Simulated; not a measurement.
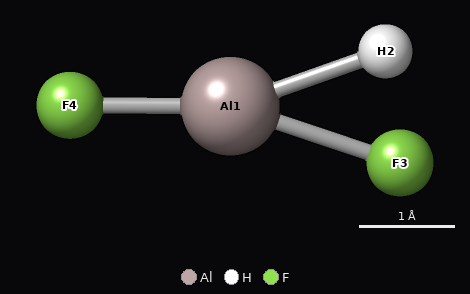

The input geometry (ball-and-stick view, seen at a tilt; atoms are numbered from 1 in the order of the input). Sticks mark near contacts. Bond lengths as drawn: Al–F 1.69 to 1.89 Å and Al–H 1.76 Å.

## Geometry relaxation of AlHF₂

AlHF₂, computed with RKS PBE/6-31G*.

The input holds or restrains some coordinates. It belongs to a series of runs on one base structure; here: pulled along the bonds that form and break, towards end B. Figures and captions count atoms from 1; the log counts them from 0 in places.

**The input**
```yaml
crystal:
  periodic: [false, false, false]
  atoms:
    - { symbol: Al, position_ang: [0.0, 0.0, 0.0] }
    - { symbol: H, position_ang: [1.104, 0.0, 1.3707] }
    - { symbol: F, position_ang: [1.8591, 0.0, 0.3402] }
    - { symbol: F, position_ang: [-1.4635, 0.0, -0.845] }
basis:
  gaussian: { orbitals: "6-31G*" }
hamiltonian:
  xc: pbe
relax:
  f_tol: 0.15
  max_steps: 25
  restrain:
    - { distance: [1, 2], at: 0.92, k: 30.0 }
    - { distance: [0, 1], at: 2.76, k: 30.0 }
    - { distance: [0, 2], at: 2.89, k: 30.0 }
```

Hardware: 1 thread of Arm Neoverse V1, 24 GiB of memory available, shared host.

Run as:
```bash
dft run input.yaml --threads 1 --pin off --max-ram 2048MiB --backend cpu --events-out ev --progress --plain --runs-dir out
```

**Log**
```
The last accepted step is kept in [file] (removed where the run ends without a failure and the disk answers)
Engine: dft, aarch64-unknown-linux-gnu
Functional definition: PBE
  parameter kappa = 0.804
  parameter beta = 0.06672455060314922
  exchange = pbe_x(kappa = kappa, mu = beta*pi^2/3)
  correlation = pbe_c(beta = beta)
504 factors; their error is unknown
mean field evaluation 1: about -12033.9638 eV, gradient 4.8e1 eV
mean field evaluation 2: about -12002.1140 eV, gradient 1.4e2 eV
mean field evaluation 4: about -12037.5790 eV, gradient 6.4e0 eV
mean field evaluation 8: about -12037.7249 eV, gradient 1.9e-1 eV
mean field evaluation 16: about -12037.7043 eV, gradient 3.1e-5 eV
mean field -12037.70431029 eV, -442.3774739541 hartree, gradient 3.1e-5 eV, S^2 0.000000; 0 other end points of the search recorded, 0 dependent functions left out
the calculation of the forces begins
reference -12037.70434860 eV, -442.3774753620 hartree; 16, 16 occupied and 35, 35 virtual orbitals, 504 factors
relax step   1: F+E_penalty+E_count = -12037.70431029 eV  Δ(F+E_penalty+E_count) = +0.000e0 eV  max|allowed force component| = 9.689e-1 eV/Å  E_restraint = 31.91810179 eV  max|allowed force component, restraints' pulls added| = 4.858e1 eV/Å  Δτ_max = 0.0000 Å  (27 SCF iters, accepted)
  distance H 1 - F 2 = 1.2775 Å
  distance Al 0 - H 1 = 1.7600 Å
  distance Al 0 - F 2 = 1.8900 Å
these checks for a lower state are left out or cut short: starts, cluster_reference, orbital_swaps, neighbouring_geometries, increment
504 factors; their error is unknown
mean field -12037.26951246 eV, -442.3614954285 hartree, gradient 1.6e-5 eV, S^2 0.000000; 0 other end points of the search recorded, 0 dependent functions left out
[... from here on the field's lines of each further geometry are left out, up to the last ...]
relax step   2: F+E_penalty+E_count = -12037.26951246 eV  Δ(F+E_penalty+E_count) = +4.348e-1 eV  max|allowed force component| = 3.713e0 eV/Å  E_restraint = 16.08736066 eV  max|allowed force component, restraints' pulls added| = 3.094e1 eV/Å  Δτ_max = 0.1943 Å  (34 SCF iters, accepted)
relax step   3: F+E_penalty+E_count = -12036.97527034 eV  Δ(F+E_penalty+E_count) = +2.942e-1 eV  max|allowed force component| = 9.052e0 eV/Å  E_restraint = 5.00335767 eV  max|allowed force component, restraints' pulls added| = 1.309e1 eV/Å  Δτ_max = 0.1948 Å  (33 SCF iters, accepted)
relax step   4: F+E_penalty+E_count = -12038.01416359 eV  Δ(F+E_penalty+E_count) = -1.039e0 eV  max|allowed force component| = 4.471e0 eV/Å  E_restraint = 0.61368468 eV  max|allowed force component, restraints' pulls added| = 5.198e0 eV/Å  Δτ_max = 0.1952 Å  (31 SCF iters, accepted)
relax step   5: F+E_penalty+E_count = -12038.42060942 eV  Δ(F+E_penalty+E_count) = -4.064e-1 eV  max|allowed force component| = 3.173e-1 eV/Å  E_restraint = 0.00908587 eV  max|allowed force component, restraints' pulls added| = 4.325e-1 eV/Å  Δτ_max = 0.1908 Å  (32 SCF iters, accepted)
relax step   6: F+E_penalty+E_count = -12038.45198310 eV  Δ(F+E_penalty+E_count) = -3.137e-2 eV  max|allowed force component| = 6.020e-1 eV/Å  E_restraint = 0.04138049 eV  max|allowed force component, restraints' pulls added| = 1.271e0 eV/Å  Δτ_max = 0.1903 Å  (34 SCF iters, rejected (line search))
relax step   7: F+E_penalty+E_count = -12038.44353923 eV  Δ(F+E_penalty+E_count) = -2.293e-2 eV  max|allowed force component| = 3.676e-1 eV/Å  E_restraint = 0.00796980 eV  max|allowed force component, restraints' pulls added| = 3.712e-1 eV/Å  Δτ_max = 0.0947 Å  (28 SCF iters, accepted)
relax step   8: F+E_penalty+E_count = -12038.46726936 eV  Δ(F+E_penalty+E_count) = -2.373e-2 eV  max|allowed force component| = 4.492e-1 eV/Å  E_restraint = 0.00672408 eV  max|allowed force component, restraints' pulls added| = 2.947e-1 eV/Å  Δτ_max = 0.0994 Å  (28 SCF iters, accepted)
relax step   9: F+E_penalty+E_count = -12038.49723407 eV  Δ(F+E_penalty+E_count) = -2.996e-2 eV  max|allowed force component| = 5.478e-1 eV/Å  E_restraint = 0.00715586 eV  max|allowed force component, restraints' pulls added| = 5.478e-1 eV/Å  Δτ_max = 0.1462 Å  (33 SCF iters, accepted)
relax step  10: F+E_penalty+E_count = -12038.51556509 eV  Δ(F+E_penalty+E_count) = -1.833e-2 eV  max|allowed force component| = 4.996e-1 eV/Å  E_restraint = 0.00541950 eV  max|allowed force component, restraints' pulls added| = 2.911e-1 eV/Å  Δτ_max = 0.0592 Å  (27 SCF iters, accepted)
relax step  11: F+E_penalty+E_count = -12038.52574237 eV  Δ(F+E_penalty+E_count) = -1.018e-2 eV  max|allowed force component| = 5.400e-1 eV/Å  E_restraint = 0.00477099 eV  max|allowed force component, restraints' pulls added| = 1.650e-1 eV/Å  Δτ_max = 0.0459 Å  (27 SCF iters, accepted)
relax step  12: F+E_penalty+E_count = -12038.53703827 eV  Δ(F+E_penalty+E_count) = -1.130e-2 eV  max|allowed force component| = 5.604e-1 eV/Å  E_restraint = 0.00459689 eV  max|allowed force component, restraints' pulls added| = 8.373e-2 eV/Å  Δτ_max = 0.0652 Å  (25 SCF iters, accepted)
relax step  13: F+E_penalty+E_count = -12038.54837025 eV  Δ(F+E_penalty+E_count) = -1.133e-2 eV  max|allowed force component| = 6.035e-1 eV/Å  E_restraint = 0.00711182 eV  max|allowed force component, restraints' pulls added| = 5.902e-1 eV/Å  Δτ_max = 0.1949 Å  (32 SCF iters, accepted)
the calculation of the forces begins
reference -12038.55623190 eV, -442.4087814957 hartree; 16, 16 occupied and 35, 35 virtual orbitals, 504 factors
relax step  14: F+E_penalty+E_count = -12038.55619574 eV  Δ(F+E_penalty+E_count) = -7.825e-3 eV  max|allowed force component| = 5.311e-1 eV/Å  E_restraint = 0.00568729 eV  max|allowed force component, restraints' pulls added| = 1.252e-2 eV/Å  Δτ_max = 0.0225 Å  (25 SCF iters, accepted)
  distance H 1 - F 2 = 0.9376 Å
  distance Al 0 - H 1 = 2.7623 Å
  distance Al 0 - F 2 = 2.8821 Å
504 factors; their error is unknown
mean field evaluation 128: about -11985.3128 eV, gradient 1.7e2 eV
```

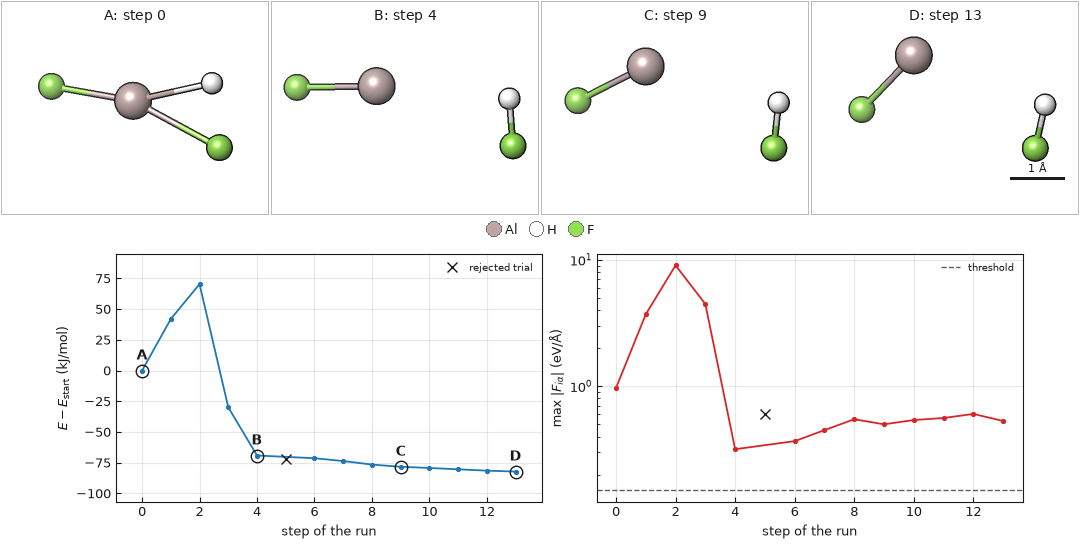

Frames of the restrained relaxation (ball-and-stick view, seen at a tilt) above the curves, on which the letters mark them (the first geometry is step 0 here and step 1 in the log).

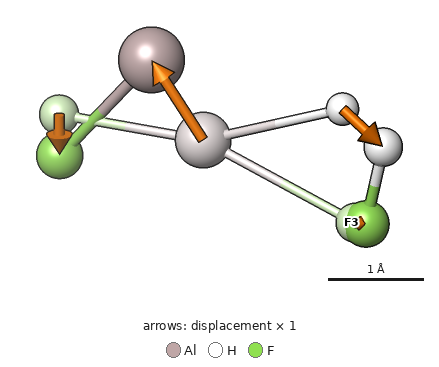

Start (faint) and end (solid) with the displacements as orange arrows, at true length (ball-and-stick view, seen at a tilt). The two geometries are laid on each other by the best rigid fit. The energy falls by 82.2 kJ/mol in 13 geometry steps. The largest force component goes from 0.97 to 0.53 eV/Å. The line search rejected the trial step at point 5 (counted from 0) and went back. Al1 moves most after the best rigid fit: 1.01 Å. Largest moves by element: Al 1.01 Å, H 0.59 Å, F 0.47 Å. Distances before and after: Al1–H2 1.760 → 2.762 Å, Al1–F3 1.890 → 2.882 Å, H2–F3 1.278 → 0.938 Å, Al1–F4 1.690 → 1.681 Å. New bonds form: H2–F3 (1.28 → 0.94 Å). Bonds break: Al1–F3 (1.89 → 2.88 Å), Al1–H2 (1.76 → 2.76 Å). (Atoms are counted from 1 in the order of the input.)

```
mean field -12038.55619574 eV, -442.4087801671 hartree, gradient 2.6e-5 eV, S^2 0.000000; 1 other end points of the search recorded, 0 dependent functions left out
the calculation of the forces begins
reference -12038.55623190 eV, -442.4087814957 hartree; 16, 16 occupied and 35, 35 virtual orbitals, 504 factors
Total energy: -12038.55623190 eV, -442.4087814957 hartree
Atom 0 at    -0.925528    -0.000099     0.372372 Å, force     0.175105     0.000018    -0.026495 eV/Å
Atom 1 at     1.663448     0.000138     1.335520 Å, force    -0.104241     0.000115     0.531072 eV/Å
Atom 2 at     1.955666    -0.000114     0.444575 Å, force    -0.078246    -0.000113    -0.517101 eV/Å
Atom 3 at    -1.193986     0.000075    -1.286567 Å, force     0.007383    -0.000020     0.012523 eV/Å
Dipole moment:     0.058798     0.000052     0.480068 e Å
```

**Trajectory as extended XYZ (Å, eV, eV/Å), 14 frames, from step=1 to step=14**
```
4
Properties=species:S:1:pos:R:3:forces:R:3 step=1 energy=-12037.70431
Al    0.0000    0.0000    0.0000   -0.2521   0.0000   0.8610
H     1.1040    0.0000    1.3707   -0.5142   0.0000   0.2973
F     1.8591    0.0000    0.3402    0.1318   0.0000  -0.9689
F    -1.4635    0.0000   -0.8450    0.6344   0.0000  -0.1893
4
Properties=species:S:1:pos:R:3:forces:R:3 step=2 energy=-12037.26951
Al   -0.1647    0.0000   -0.1030    3.7132   0.0000   3.0299
H     1.2472    0.0000    1.4398    1.0211   0.0000  -2.4965
F     1.9381    0.0000    0.4140   -1.3858   0.0000   1.8149
F    -1.5210    0.0000   -0.8848   -3.3484   0.0000  -2.3483
4
Properties=species:S:1:pos:R:3:forces:R:3 step=3 energy=-12036.97527
Al   -0.3368    0.0000   -0.1942    8.7440   0.0000   5.6745
H     1.4030    0.0000    1.4455    1.9826   0.0000  -3.1658
F     2.0327    0.0000    0.5471   -1.6749   0.0000   3.0377
F    -1.5993    0.0000   -0.9325   -9.0518   0.0000  -5.5464
4
Properties=species:S:1:pos:R:3:forces:R:3 step=4 energy=-12038.01416
Al   -0.4412    0.0000   -0.2407    4.1583   0.0000   2.7872
H     1.5786    0.0000    1.4449   -0.6558   0.0000   0.8382
F     2.1278    0.0000    0.6963    0.9681   0.0000  -0.8074
F    -1.7656    0.0000   -1.0347   -4.4706   0.0000  -2.8180
4
Properties=species:S:1:pos:R:3:forces:R:3 step=5 energy=-12038.42061
Al   -0.5699    0.0000   -0.1067   -0.1497   0.0000   0.1294
H     1.6878    0.0000    1.4800   -0.2127   0.0000   0.2625
F     2.2188    0.0000    0.7042    0.3173   0.0000  -0.3006
F    -1.8370    0.0000   -1.2116    0.0451   0.0000  -0.0913
4
Properties=species:S:1:pos:R:3:forces:R:3 step=6 energy=-12038.45198 accepted=F
Al   -0.6774    0.0000    0.0503   -0.6020   0.0000  -0.5352
H     1.7263    0.0000    1.4685   -0.1446   0.0000   0.2249
F     2.1875    0.0000    0.6476    0.1540   0.0000  -0.2868
F    -1.7368    0.0000   -1.3004    0.5926   0.0000   0.5970
4
Properties=species:S:1:pos:R:3:forces:R:3 step=7 energy=-12038.44354
Al   -0.6210    0.0000   -0.0269   -0.1418   0.0000   0.1269
H     1.7001    0.0000    1.4705   -0.2255   0.0000   0.3127
F     2.1957    0.0000    0.6724    0.2915   0.0000  -0.3676
F    -1.7752    0.0000   -1.2501    0.0758   0.0000  -0.0720
4
Properties=species:S:1:pos:R:3:forces:R:3 step=8 energy=-12038.46727
Al   -0.6740    0.0000    0.0572   -0.2650   0.0000  -0.0846
H     1.7095    0.0000    1.4572   -0.2356   0.0000   0.3842
F     2.1668    0.0000    0.6377    0.2535   0.0000  -0.4492
F    -1.7026    0.0000   -1.2863    0.2470   0.0000   0.1497
4
Properties=species:S:1:pos:R:3:forces:R:3 step=9 energy=-12038.49723
Al   -0.7552    0.0000    0.1788   -0.3430   0.0000  -0.4835
H     1.7119    0.0000    1.4287   -0.1764   0.0000   0.3772
F     2.1151    0.0000    0.5802    0.1135   0.0000  -0.4415
F    -1.5722    0.0000   -1.3218    0.4059   0.0000   0.5478
4
Properties=species:S:1:pos:R:3:forces:R:3 step=10 energy=-12038.51556
Al   -0.7827    0.0000    0.2121   -0.1522   0.0000  -0.2303
H     1.7051    0.0000    1.4136   -0.1887   0.0000   0.4388
F     2.0903    0.0000    0.5578    0.1023   0.0000  -0.4996
F    -1.5131    0.0000   -1.3176    0.2386   0.0000   0.2911
4
Properties=species:S:1:pos:R:3:forces:R:3 step=11 energy=-12038.52574
Al   -0.8040    0.0000    0.2373   -0.0442   0.0000  -0.0794
H     1.6996    0.0000    1.4020   -0.1940   0.0000   0.4843
F     2.0714    0.0000    0.5412    0.0894   0.0000  -0.5400
F    -1.4673    0.0000   -1.3146    0.1488   0.0000   0.1351
4
Properties=species:S:1:pos:R:3:forces:R:3 step=12 energy=-12038.53704
Al   -0.8336    0.0000    0.2716    0.0457   0.0000   0.0257
H     1.6916   -0.0001    1.3873   -0.1831   0.0000   0.5149
F     2.0438    0.0000    0.5186    0.0536   0.0000  -0.5604
F    -1.4022    0.0000   -1.3116    0.0837   0.0000   0.0198
4
Properties=species:S:1:pos:R:3:forces:R:3 step=13 energy=-12038.54837
Al   -0.9253   -0.0001    0.3762    0.0793   0.0001  -0.6035
H     1.6693    0.0001    1.3435   -0.0655   0.0001   0.4168
F     1.9630   -0.0001    0.4509   -0.1196  -0.0001  -0.4035
F    -1.2074    0.0001   -1.3047    0.1059  -0.0001   0.5902
4
Properties=species:S:1:pos:R:3:forces:R:3 step=14 energy=-12038.55620
Al   -0.9255   -0.0001    0.3724    0.1751   0.0000  -0.0265
H     1.6634    0.0001    1.3355   -0.1042   0.0001   0.5311
F     1.9557   -0.0001    0.4446   -0.0782  -0.0001  -0.5171
F    -1.1940    0.0001   -1.2866    0.0074   0.0000   0.0125
```

**Results in brief**

- outcome: converged under the restraints of the input
- total energy: −12038.5562 eV
- mean-field energy: −12038.5562 eV
- largest force (length of the vector) at the end, held atoms and coordinates included: 0.541 eV/Å
- wall time: 14 s
- peak memory: 0.1 GiB
